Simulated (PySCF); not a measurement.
## Electronic structure of C₃H₅N₃ (SMILES Cc1cnn[nH]1) in real space

```json
{"atom": "C", "x (Å)": "-1.4261", "y (Å)": "0.0960", "z (Å)": "-0.4275"}
{"atom": "C", "x (Å)": "-0.0076", "y (Å)": "0.0472", "z (Å)": "-0.0047"}
{"atom": "C", "x (Å)": "0.9223", "y (Å)": "1.0226", "z (Å)": "0.2858"}
{"atom": "N", "x (Å)": "2.0799", "y (Å)": "0.4219", "z (Å)": "0.6240"}
{"atom": "N", "x (Å)": "1.9350", "y (Å)": "-0.8425", "z (Å)": "0.5648"}
{"atom": "N", "x (Å)": "0.6840", "y (Å)": "-1.1049", "z (Å)": "0.1876"}
{"atom": "H", "x (Å)": "-1.7480", "y (Å)": "1.1302", "z (Å)": "-0.5102"}
{"atom": "H", "x (Å)": "-1.5563", "y (Å)": "-0.3904", "z (Å)": "-1.3943"}
{"atom": "H", "x (Å)": "-2.0607", "y (Å)": "-0.4119", "z (Å)": "0.2987"}
{"atom": "H", "x (Å)": "0.8238", "y (Å)": "2.0878", "z (Å)": "0.2700"}
{"atom": "H", "x (Å)": "0.3592", "y (Å)": "-2.0532", "z (Å)": "0.0800"}
```

Geometry: GFN2-xTB.

All numbers below come from PBE0/pcSseg-1, SCF density, gas phase, non-relativistic (PySCF).

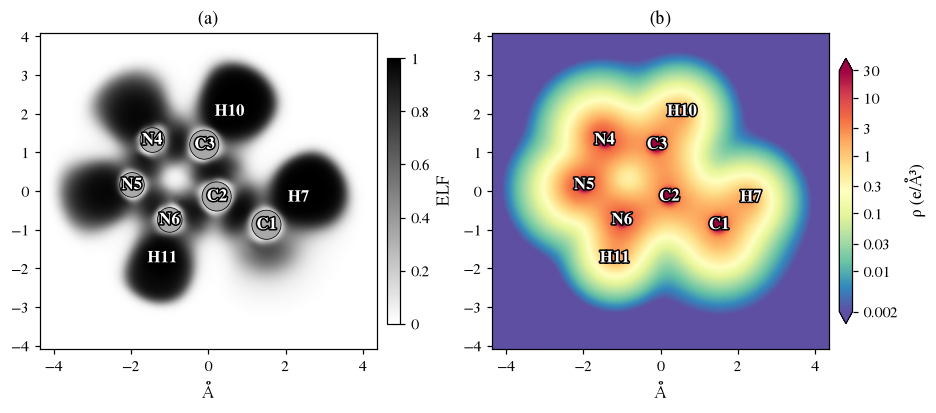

Figure 1. (a) ELF; (b) total electron density on the plane of atoms C2, N6 and N5. Grey discs cover the atomic cores in the ELF map.

Question: Describe what can be read from this map.

Answer:
- The plane passes through C, N and H nuclei.
- N–N (1.27 Å): ρ at the midpoint is about 3 e/Å³; the ELF peaks at about 0.90 between the atoms: a covalent bond.
- C–N (1.35 Å): ρ at the midpoint is about 2.4 e/Å³; the ELF peaks at about 0.90 between the atoms (a covalent bond).
- C–C (1.38 Å): ρ at the midpoint is about 2.1 e/Å³; the ELF peaks at about 0.95 between the atoms: localised, covalent bonding.
- N–H (1.01 Å): the density is about 3 e/Å³ at the midpoint; the ELF climbs to about 1 towards the hydrogen, as it does in any bond to H (a covalent bond by its length).
- N–N (1.33 Å): ρ is about 2.6 e/Å³ halfway; the ELF peaks at about 0.90 between the atoms: localised, covalent bonding.
- The ELF also peaks beside N5 and N4, away from the bonds: lone-pair regions.

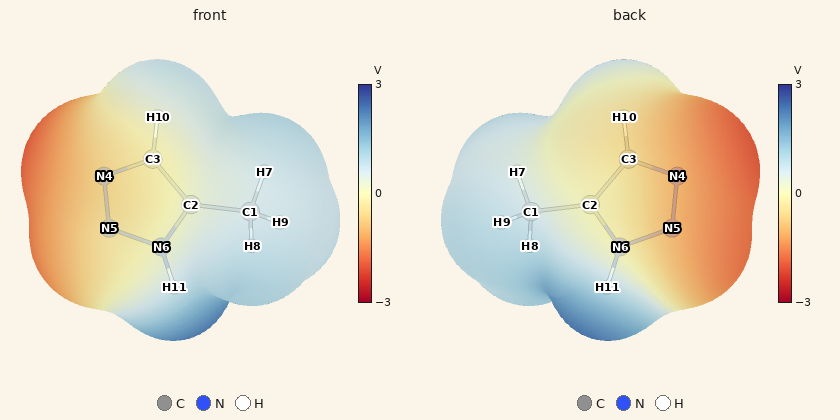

Figure 2. The electrostatic potential painted on the density surface at 0.001 e/bohr³, seen from the front and from behind; the colour scale runs from red (negative) to blue (positive).

Question: Describe the electrostatic potential map.

Answer: The most negative region (about −2.0 V) lies over N4, the most positive (about +2.3 V) over H11. N4 is a likely acceptor of a hydrogen bond.

Question: How polar is the molecule by this calculation?

Answer: Its dipole moment is 5.04 D.

Time and hardware: the PBE0/pcSseg-1 NMR shielding run behind this (11 atoms in its input) took 9.7 s (wall time) on one thread of AMD EPYC 9R14, with a peak memory of 0.57 GiB. The host was shared, so the time is rough.
